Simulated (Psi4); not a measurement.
# CH4N (SMILES [CH2]N) at UDSD-PBEP86/def2-TZVP (density fitting for correlation)

What is the vertical doublet–quartet gap of CH4N at UDSD-PBEP86/def2-TZVP (density fitting for correlation)? 

The calculation is run with Psi4 1.11.

3 further runs of the same task are left out: 3 set aside as unsound or not needed.

**1. The system as given**

CH4N has 6 atoms, charge 0, and is taken as a doublet. SMILES: `[CH2]N`. The coordinates come from a PBE0-D4/def2-TZVP relaxation. This is one conformer, not always the lowest.

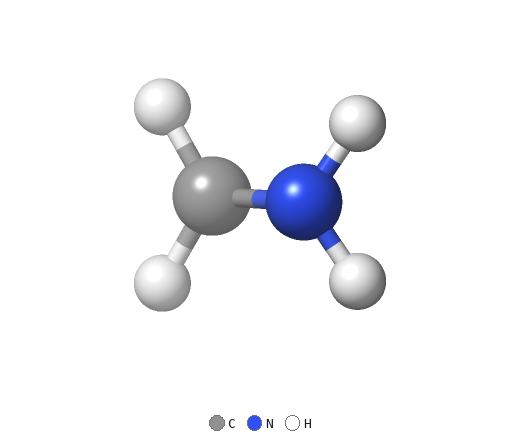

Viewed from a chosen angle; carbon grey, nitrogen blue, hydrogen white.

**2. A single-point energy at UDSD-PBEP86/def2-TZVP (density fitting for correlation)**

File run_ase.py:

```python
import numpy as np
from ase.calculators.psi4 import Psi4
from ase import Atoms

a = Atoms(['C', 'N', 'H', 'H', 'H', 'H'], positions=[
    [-0.319900, -0.571400, -0.195400],
    [0.368400, 0.544400, 0.254100],
    [-1.285500, -0.763000, 0.252600],
    [0.275200, -1.412900, -0.523600],
    [1.200400, 0.778600, -0.264400],
    [-0.196500, 1.360300, 0.430400],
])
calc = Psi4(atoms=a, method='dsd-pbep86', basis='def2-TZVP', memory='1600MB', num_threads=1, charge=0, multiplicity=2, label='psi4-calc', reference='uks')
calc.psi4.set_options({'puream': True, 'e_convergence': 1e-09, 'd_convergence': 1e-08, 'scf_type': 'pk', 'dft_radial_points': 99, 'dft_spherical_points': 590, 'num_frozen_docc': 2, 'maxiter': 200})
a.calc = calc

print(f'energy: {a.get_potential_energy():.6f} eV')
```

Started as:

```sh
$ python run_ase.py
```

psi4-calc.dat:

```text
[...]
  Running in c1 symmetry.
[...]
  Nuclear repulsion =   37.294117751154822
[...]
  Multiplicity = 2
[...]
  Nalpha       = 9
  Nbeta        = 8
[...]
    Number of basis functions: 86
[...]
   @UKS iter   1:   -94.76188572064859   -4.89047e-01   5.43147e-03 ADIIS/DIIS
[...]
   @UKS iter  15:   -94.87043078292342   -1.84741e-13   5.94726e-10 DIIS
[...]
   @S^2 Observed:                7.591171155E-01
[...]
    Orbital Energies [Eh]
    ---------------------
    Alpha Occupied:
       1A    -15.126665     2A    -10.865928     3A     -1.104968
       4A     -0.808527     5A     -0.640695     6A     -0.562399
       7A     -0.487489     8A     -0.469315     9A     -0.246264
    Alpha Virtual:
      10A      0.102498    11A      0.152332    12A      0.156511
      13A      0.214056    14A      0.247877    15A      0.302459
      16A      0.309493    17A      0.358105    18A      0.403482
      19A      0.451804    20A      0.478445    21A      0.524154
      22A      0.577933    23A      0.579752    24A      0.623148
      25A      0.668409    26A      0.668751    27A      0.866449
[...]
  @UKS Final Energy:   -94.87043078292342
   => Energetics <=
    Nuclear Repulsion Energy =             37.2941177511548219
    One-Electron Energy =                -201.3356866415029742
    Two-Electron Energy =                  73.1120128207699480
    DFT Exchange-Correlation Energy =      -3.9408747133452282
    Empirical Dispersion Energy =           0.0000000000000000
    VV10 Nonlocal Energy =                  0.0000000000000000
    Total Energy =                        -94.8704307829234210
[...]
 Multipole Moments:
 ------------------------------------------------------------------------------------
     Multipole            Electronic (a.u.)      Nuclear  (a.u.)        Total (a.u.)
 ------------------------------------------------------------------------------------
 L = 1.  Multiply by 2.5417464519 to convert [e a0] to [Debye]
 Dipole X            :          0.2684537           -0.1709349            0.0975189
 Dipole Y            :          0.5070643           -0.1272378            0.3798265
 Dipole Z            :          0.1154494           -0.2373472           -0.1218978
 Magnitude           :                                                    0.4106545
[...]
```

On the terminal:

```text
energy: -2586.701727 eV
```

Wall time 20 s (1 thread of Intel Xeon Platinum 8488C (Sapphire Rapids), shared host); peak memory 0.75 GiB.

**3. The quartet**

File ch4n.in:

```
memory 1600 mb

molecule geom {
  0 4
  C     -0.319900    -0.571400    -0.195400
  N      0.368400     0.544400     0.254100
  H     -1.285500    -0.763000     0.252600
  H      0.275200    -1.412900    -0.523600
  H      1.200400     0.778600    -0.264400
  H     -0.196500     1.360300     0.430400
  units angstrom
  symmetry c1
}

set basis def2-TZVP
set reference uks
set puream true
set e_convergence 1e-09
set d_convergence 1e-08
set scf_type pk
set dft_radial_points 99
set dft_spherical_points 590
set num_frozen_docc 2
set maxiter 200

E, wfn = energy('dsd-pbep86', return_wfn=True)
```

Started as:

```sh
$ psi4 ch4n.in ch4n.out -n 1
```

ch4n.out:

```text
[...]
  Running in c1 symmetry.
[...]
  Nuclear repulsion =   37.294117751154822
[...]
  Multiplicity = 4
[...]
  Nalpha       = 10
  Nbeta        = 7
[...]
    Number of basis functions: 86
[...]
   @UKS iter   1:   -94.39536129047394   -1.22522e-01   4.72939e-03 ADIIS/DIIS
[...]
   @UKS iter  28:   -94.47940541331477   -5.25517e-11   5.51602e-09 DIIS
[...]
   @S^2 Observed:                3.762935133E+00
[...]
    Orbital Energies [Eh]
    ---------------------
    Alpha Occupied:
       1A    -15.183562     2A    -10.989430     3A     -1.184958
       4A     -0.947558     5A     -0.749788     6A     -0.662961
       7A     -0.618878     8A     -0.546085     9A     -0.337779
      10A     -0.078350
    Alpha Virtual:
      11A      0.077693    12A      0.088298    13A      0.159199
      14A      0.189959    15A      0.247171    16A      0.257447
      17A      0.291327    18A      0.354262    19A      0.397858
      20A      0.441159    21A      0.446351    22A      0.476819
      23A      0.499507    24A      0.574234    25A      0.605602
[...]
  @UKS Final Energy:   -94.47940541331477
   => Energetics <=
    Nuclear Repulsion Energy =             37.2941177511548219
    One-Electron Energy =                -199.7235349880226920
    Two-Electron Energy =                  71.8426098494875873
    DFT Exchange-Correlation Energy =      -3.8925980259344941
    Empirical Dispersion Energy =           0.0000000000000000
    VV10 Nonlocal Energy =                  0.0000000000000000
    Total Energy =                        -94.4794054133147654
[...]
 Multipole Moments:
 ------------------------------------------------------------------------------------
     Multipole            Electronic (a.u.)      Nuclear  (a.u.)        Total (a.u.)
 ------------------------------------------------------------------------------------
 L = 1.  Multiply by 2.5417464519 to convert [e a0] to [Debye]
 Dipole X            :         -0.0340828           -0.1709349           -0.2050177
 Dipole Y            :         -0.2423907           -0.1272378           -0.3696285
 Dipole Z            :          0.1422665           -0.2373472           -0.0950807
 Magnitude           :                                                    0.4332411
[...]
```

Wall time 35 s (1 thread of Intel Xeon Platinum 8488C (Sapphire Rapids), shared host); peak memory 0.74 GiB.

**4. What came out**

Level: UDSD-PBEP86/def2-TZVP (density fitting for correlation), 2 core orbitals frozen.

```
                                                         quantity         value
                                            doublet: total energy  -95.05954 Eh
doublet: HOMO energy (SCF part's orbitals) (highest over α and β)      -6.70 eV
 doublet: LUMO energy (SCF part's orbitals) (lowest over α and β)       2.55 eV
                                                    doublet: ⟨S²⟩         0.759
                                            quartet: total energy  -94.67294 Eh
quartet: HOMO energy (SCF part's orbitals) (highest over α and β)      -2.13 eV
                                                    quartet: ⟨S²⟩         3.763
                 vertical energy of the quartet above the doublet     10.520 eV
```

What this shows: At this shape the quartet lies 10.52 eV (1015 kJ/mol) above the doublet.
